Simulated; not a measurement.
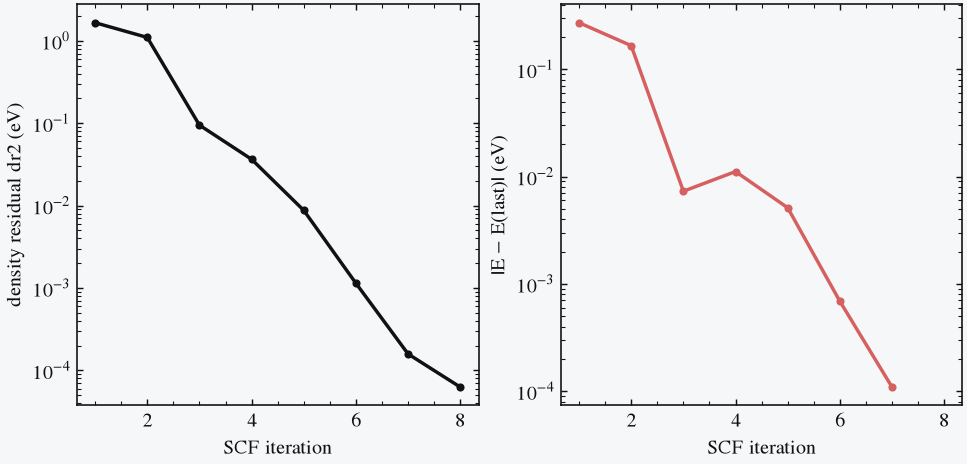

The plot shows the SCF iterations of a calculation: density residual dr2, distance of the Harris–Foulkes energy from its last value.

Ga4Sb3As (8 atoms in the cell), run with an electronic-structure code.

```
crystal:
  lattice:
    - [4.3152397378, 0.0, 0.0]
    - [0.0, 8.6302199246, 0.0]
    - [0.0, 0.0, 6.0944271814]
  atoms:
    - { symbol: Ga, position: [0.0, 0.7635650212, 0.008593955] }
    - { symbol: Ga, position: [0.5, 0.5, 0.5081442234] }
    - { symbol: Ga, position: [0.0, 0.2364349788, 0.008593955] }
    - { symbol: Ga, position: [0.5, 0.0, 0.4755806881] }
    - { symbol: Sb, position: [0.5, 0.7573817092, 0.7498473621] }
    - { symbol: Sb, position: [0.0, 0.5, 0.2499110623] }
    - { symbol: Sb, position: [0.5, 0.2426182908, 0.7498473621] }
    - { symbol: As, position: [0.0, 0.0, 0.2494823921] }
  symmetry: { detect: false }
basis:
  ecutwfc: 420
kpoints:
  mp_grid: { grid: [7, 4, 4] }
hamiltonian:
  xc: pbe
  pseudopotentials: { kind: paw_fr }
scf:
  occupations: { method: fermi_dirac, width: 0.15 }
output:
  forces: true
  eigenvalues: true
  stress: true
magnetization:
  noncollinear: true
  spin_orbit: true
```

Command:
```bash
dft run input.yaml --threads 4 --pin off --max-ram 8192MiB --backend cpu --events-out ev --progress --plain --runs-dir out
```

Q: How did this run end?

A: It did not finish: the time limit cut it off after 8 iterations. The residual is still falling at the last step (down to 6 × 10⁻⁵).

Time and hardware: the run behind this (8 atoms in its input) was stopped at its time limit after 3.3 min of wall time on 4 threads of Intel Xeon Platinum 8259CL (Skylake/Cascade Lake), with a peak memory of 6.1 GiB. The host was shared with other jobs. The program was a development build.
